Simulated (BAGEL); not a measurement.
# PBE0/cc-pVDZ (density fitting with qzvpp-jkfit) run of CH4AlBF2 (SMILES FB(F)[CH2][AlH2])

Aim: the energy change on altering one bond length of CH4AlBF2 at PBE0/cc-pVDZ (density fitting with qzvpp-jkfit), from 2 runs. 

Program for the calculation: BAGEL 1.2.2.

33 further runs of the same task are left out: 2 that didn't finish, 31 set aside as unsound or not needed.

### Step 1. The structure to begin with

The species is CH4AlBF2 (9 atoms), meant as a singlet with charge 0. As SMILES, `FB(F)[CH2][AlH2]`. Geometry: a GFN2-xTB relaxation, a rough one for these elements and not checked as a minimum.

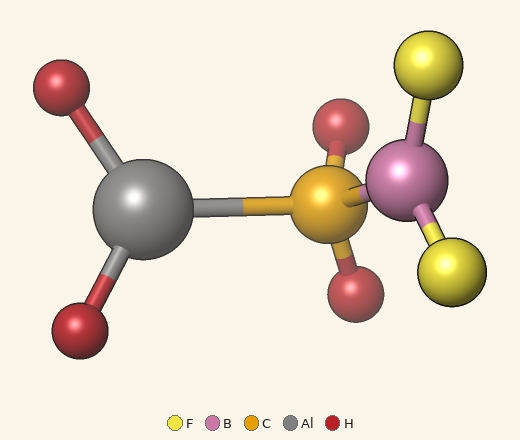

Viewed from a chosen angle; fluorine yellow, boron pink, carbon amber, aluminium grey, hydrogen red.

### Step 2. A single-point energy at PBE0/cc-pVDZ (density fitting with qzvpp-jkfit)

File input.json:

```json
{ "bagel": [

{
  "title": "molecule",
  "basis": "cc-pvdz.json",
  "df_basis": "qzvpp-jkfit",
  "angstrom": true,
  "geometry": [
    { "atom": "F", "xyz": [    2.131740,   -0.758830,    0.465880 ] },
    { "atom": "B", "xyz": [    1.175740,   -0.630560,   -0.443360 ] },
    { "atom": "F", "xyz": [    1.082640,   -1.675260,   -1.250510 ] },
    { "atom": "C", "xyz": [    0.205460,    0.575750,   -0.489330 ] },
    { "atom": "Al", "xyz": [   -1.320030,    0.212470,    0.771620 ] },
    { "atom": "H", "xyz": [    0.700680,    1.493510,   -0.145570 ] },
    { "atom": "H", "xyz": [   -0.181210,    0.738340,   -1.502970 ] },
    { "atom": "H", "xyz": [   -2.534450,   -0.647010,    0.355140 ] },
    { "atom": "H", "xyz": [   -1.260570,    0.691590,    2.239100 ] }
  ]
},
{
  "title": "ks",
  "xc_func": "pbe0"
},
{
  "title": "print",
  "file": "orbitals.molden",
  "orbitals": true
}

]}
```

The basis set cc-pVDZ is read from a file made from the Basis Set Exchange's data (not shown).

On the command line:

```
BAGEL_NUM_THREADS=1 BAGEL input.json > input.out
```

The program printed:

```text
* using 1 threads per process

  ===============================================================
  ===============================================================

  *** Geometry ***

  { "atom" : "F", "xyz" : [      4.028405,     -1.433981,      0.880386 ] },
  { "atom" : "B", "xyz" : [      2.221827,     -1.191586,     -0.837829 ] },
  { "atom" : "F", "xyz" : [      2.045893,     -3.165783,     -2.363121 ] },
  { "atom" : "C", "xyz" : [      0.388263,      1.088010,     -0.924700 ] },
  { "atom" : "Al", "xyz" : [     -2.494495,      0.401510,      1.458150 ] },
  { "atom" : "H", "xyz" : [      1.324093,      2.822325,     -0.275087 ] },
  { "atom" : "H", "xyz" : [     -0.342437,      1.395260,     -2.840202 ] },
  { "atom" : "H", "xyz" : [     -4.789416,     -1.222672,      0.671117 ] },
  { "atom" : "H", "xyz" : [     -2.382132,      1.306916,      4.231286 ] },

  Number of auxiliary basis functions:      504

  Since a DF basis is specified, we compute 2- and 3-index integrals:
    o Being stored without compression. Storage requirement is 0.036 GB

  Number of basis functions:       94
  Number of electrons      :       46

    * METHOD: MOLECULE                             0.23

  *** Kohn-Sham DFT ***

    * Removing 16901 points whose weight is below 1.00e-10
    * Grid points: 117253

  === Nuclear Repulsion ===
   192.2267041014

       - DIIS with orbital gradients will be used.

  === KS iteration (pbe0 / cc-pvdz.json) ===
      0       -474.27633022          0.10066496           0.40
      1       -410.69065400          0.12084569           0.46
      2       -340.19792725          0.22935702           0.40
      3       -479.76525713          0.12256278           0.39
      4       -496.52492244          0.06716539           0.44
      5       -500.66708983          0.05885833           0.39
      6       -505.01270996          0.03426077           0.40
      7       -462.13799699          0.14243115           0.41
      8       -507.00461980          0.01690810           0.40
      9       -507.10010468          0.01170447           0.40
     10       -507.20568571          0.00267858           0.39
     11       -507.21081993          0.00124722           0.39
     12       -507.21204771          0.00034705           0.39
     13       -507.21212506          0.00005193           0.39
     14       -507.21212672          0.00001185           0.39
     15       -507.21212679          0.00000243           0.42
     16       -507.21212679          0.00000154           0.40
     17       -507.21212680          0.00000064           0.40
     18       -507.21212680          0.00000032           0.41
     19       -507.21212680          0.00000010           0.41
     20       -507.21212680          0.00000003           0.40
     21       -507.21212680          0.00000001           0.40
    * SCF iteration converged.

    * Permanent dipole moment:
           (    0.429419,    -0.707613,     0.134820) a.u.

    * METHOD: KS                                   9.55

    * METHOD: PRINT                                0.01

  ===============================================================
```

Wall time 10 s (1 thread of Intel Xeon 6975P-C (Granite Rapids), shared host); peak memory 0.51 GiB.

### Step 3. The distorted shape, same level

File input.json:

```json
{ "bagel": [

{
  "title": "molecule",
  "basis": "cc-pvdz.json",
  "df_basis": "qzvpp-jkfit",
  "angstrom": true,
  "geometry": [
    { "atom": "F", "xyz": [       2.441074,      -0.888901,       1.276787 ] },
    { "atom": "B", "xyz": [       1.485074,      -0.760631,       0.367547 ] },
    { "atom": "F", "xyz": [       1.391974,      -1.805331,      -0.439603 ] },
    { "atom": "C", "xyz": [       0.514794,       0.445679,       0.321577 ] },
    { "atom": "Al", "xyz": [      -1.010696,       0.082399,       1.582527 ] },
    { "atom": "H", "xyz": [       1.010014,       1.363439,       0.665337 ] },
    { "atom": "H", "xyz": [      -0.181210,       0.738340,      -1.502970 ] },
    { "atom": "H", "xyz": [      -2.225116,      -0.777081,       1.166047 ] },
    { "atom": "H", "xyz": [      -0.951236,       0.561519,       3.050007 ] }
  ]
},

{
  "title": "ks",
  "xc_func": "pbe0"
},

{
  "title": "print",
  "file": "orbitals.molden",
  "orbitals": true
}

]}
```

The basis set cc-pVDZ is read from a file made from the Basis Set Exchange's data (not shown).

On the command line:

```
BAGEL_NUM_THREADS=1 BAGEL input.json > input.out
```

The program printed:

```text
* using 1 threads per process

  ===============================================================
  ===============================================================

  *** Geometry ***

  { "atom" : "F", "xyz" : [      4.612961,     -1.679779,      2.412778 ] },
  { "atom" : "B", "xyz" : [      2.806383,     -1.437384,      0.694563 ] },
  { "atom" : "F", "xyz" : [      2.630450,     -3.411581,     -0.830729 ] },
  { "atom" : "C", "xyz" : [      0.972820,      0.842211,      0.607692 ] },
  { "atom" : "Al", "xyz" : [     -1.909939,      0.155712,      2.990543 ] },
  { "atom" : "H", "xyz" : [      1.908650,      2.576526,      1.257305 ] },
  { "atom" : "H", "xyz" : [     -0.342437,      1.395260,     -2.840202 ] },
  { "atom" : "H", "xyz" : [     -4.204860,     -1.468470,      2.203509 ] },
  { "atom" : "H", "xyz" : [     -1.797576,      1.061117,      5.763678 ] },

  Number of auxiliary basis functions:      504

  Since a DF basis is specified, we compute 2- and 3-index integrals:
    o Being stored without compression. Storage requirement is 0.036 GB

  Number of basis functions:       94
  Number of electrons      :       46

    * METHOD: MOLECULE                             0.20

  *** Kohn-Sham DFT ***

    * Removing 16159 points whose weight is below 1.00e-10
    * Grid points: 117995

  === Nuclear Repulsion ===
   189.4775883546

       - DIIS with orbital gradients will be used.

  === KS iteration (pbe0 / cc-pvdz.json) ===
      0       -471.24718197          0.09848967           0.41
      1       -413.35919686          0.11304356           0.46
      2       -339.67504712          0.22425775           0.38
      3       -472.79862063          0.11423369           0.40
      4       -496.00552631          0.06449414           0.41
      5       -500.77689962          0.07004489           0.38
      6       -506.37153188          0.02855741           0.41
      7       -504.15467482          0.05111517           0.39
      8       -507.01247148          0.00977556           0.39
      9       -507.06165676          0.00514164           0.39
     10       -507.04970514          0.00658651           0.39
     11       -507.08337598          0.00081084           0.39
     12       -507.08392056          0.00024621           0.38
     13       -507.08396196          0.00007712           0.42
     14       -507.08396695          0.00002430           0.39
     15       -507.08396750          0.00000729           0.40
     16       -507.08396754          0.00000195           0.40
     17       -507.08396754          0.00000046           0.38
     18       -507.08396754          0.00000039           0.39
     19       -507.08396754          0.00000013           0.39
     20       -507.08396754          0.00000003           0.38
     21       -507.08396754          0.00000001           0.41
    * SCF iteration converged.

    * Permanent dipole moment:
           (    0.339527,    -0.658157,    -0.098812) a.u.

    * METHOD: KS                                   9.43

    * METHOD: PRINT                                0.01

  ===============================================================
```

It took 10 s on 1 thread of Intel Xeon 6975P-C (Granite Rapids), shared host; peak memory 0.51 GiB.

### Step 4. What came out

At PBE0/cc-pVDZ (density fitting with qzvpp-jkfit):

```
                                                         quantity          value
                                        first shape: total energy  -507.21213 Eh
                                       first shape: dipole moment         2.13 D
                                         first shape: HOMO energy       -8.49 eV
                                         first shape: LUMO energy       -1.78 eV
                                       first shape: HOMO–LUMO gap        6.71 eV
                                    distorted shape: total energy  -507.08397 Eh
                                   distorted shape: dipole moment         1.90 D
                                     distorted shape: HOMO energy       -8.29 eV
                                     distorted shape: LUMO energy       -2.71 eV
                                   distorted shape: HOMO–LUMO gap        5.58 eV
energy change with the C4–H7 bond stretched from 1.097 to 1.975 Å       3.487 eV
```

What this shows: With the C4–H7 bond stretched from 1.097 to 1.975 Å the energy rises by 3.49 eV (336 kJ/mol). The first shape isn't relaxed at this level, so the change isn't measured from a minimum.
